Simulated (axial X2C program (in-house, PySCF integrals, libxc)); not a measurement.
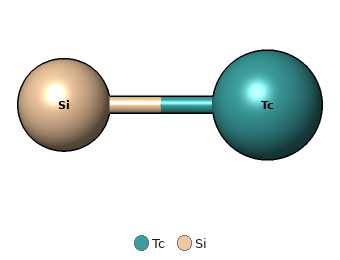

**Figure 1.** The molecule at the reference distance of 2.207 Å.

## Relativistic diatomic calculation for TcSi⁻

TcSi⁻, single determinant with Ω = 1. Level asked for: PBE0, two-component X2C with atomic mean-field Coulomb and Gaunt terms, Tc dyall-acv3z, Si dyall-av3z (cores contracted) (axial X2C program (in-house, PySCF integrals, libxc)).

**Input**
```
{"zs": [43, 14], "q": -1, "bas": ["dyall-acv3z", "dyall-av3z"], "levels": ["PBE0", "HF", "BLYP"], "cc": true, "r0": 2.44, "thr": -2.0, "nmax": 90, "npts": 10, "nst": 2, "ntry": 6}
```

The line is the task of a batch: nuclear charges, charge, bases, the levels to run, a first guess of the distance and further settings. This report covers PBE0 with spin-orbit coupling. The log is that of the reference distance 2.207 Å, started from orbitals converged before.

Hardware: 1 thread of Arm Neoverse V1, 24 GiB of memory available, shared host.

Launched within a batch (the task file carries these settings):
```bash
python <driver script> task.json out
```

**Log**
```
two-component X2C + atomic mean field  PBE0
basis functions 221  fitting functions 1066  grid points 5083
iter        total energy     max residual
   1      -4573.290320804     8.03e-05
   2      -4573.290320824     2.32e-05
   3      -4573.290320840     1.69e-04
   4      -4573.290320854     1.49e-04
   5      -4573.290320860     3.24e-05
   6      -4573.290320861     1.82e-05
converged
one-electron -6605.23418878  Coulomb 2040.00948278  exact exchange -36.94845285  xc functional -113.35922933  nuclear repulsion 144.34285499  atomic mean-field constant -2.10078768
```

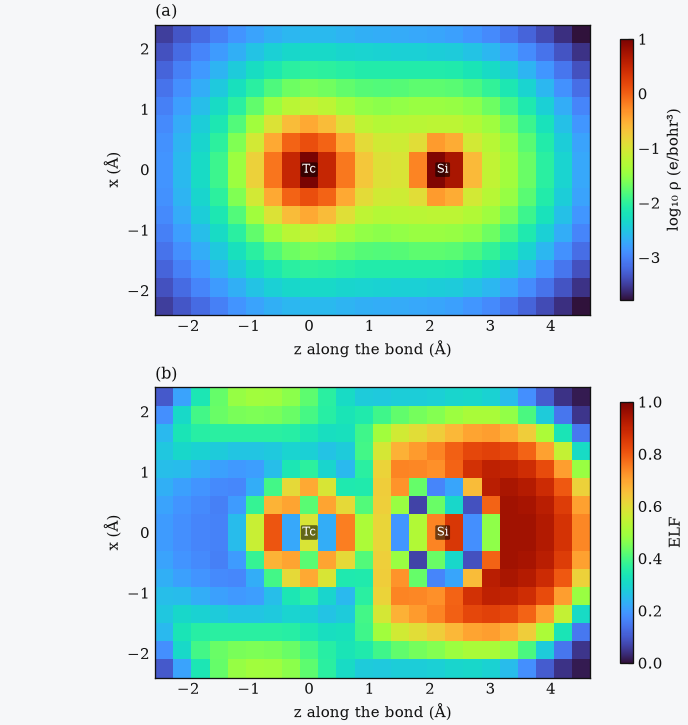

**Figure 2.** (a) electron density on a logarithmic scale; (b) electron localisation function, in a plane that holds the axis, at 2.21 Å, on points 0.3 Å apart (one half computed, the other mirrored); the structure near the nuclei is finer than these points.

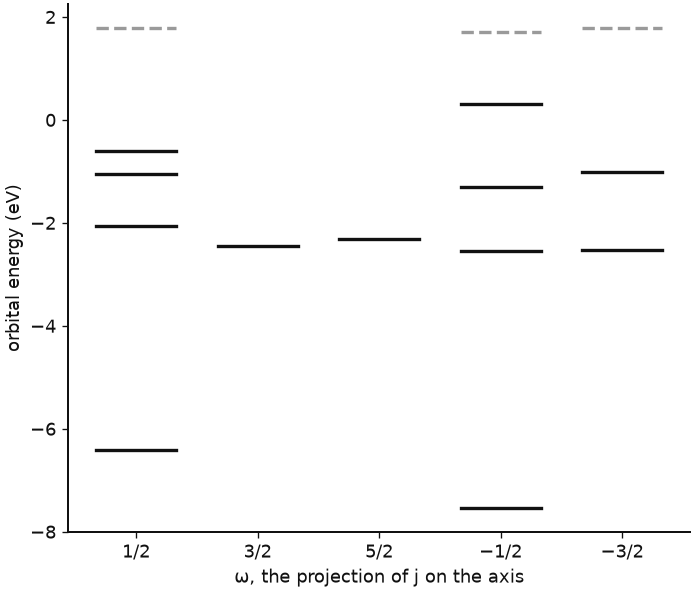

**Figure 3.** Orbital energies near the frontier at 2.21 Å, filled (solid) and empty (dashed). The highest filled spinor (−1/2; 45 % Tc s, 27 % Tc d) lies at 0.31 eV, the lowest empty one (−1/2; 86 % Tc p, 10 % Tc s) at 1.70 eV. A filled level above zero is held only by the finite basis .

**What the run reported**

```tsv
quantity	value
outcome	not converged in a step after the SCF shown
wall time	19 s
peak memory	0.76 GiB
```

**Diagnosis**

The SCF whose log is shown converged, but a later step did not. The run therefore gave no full result.
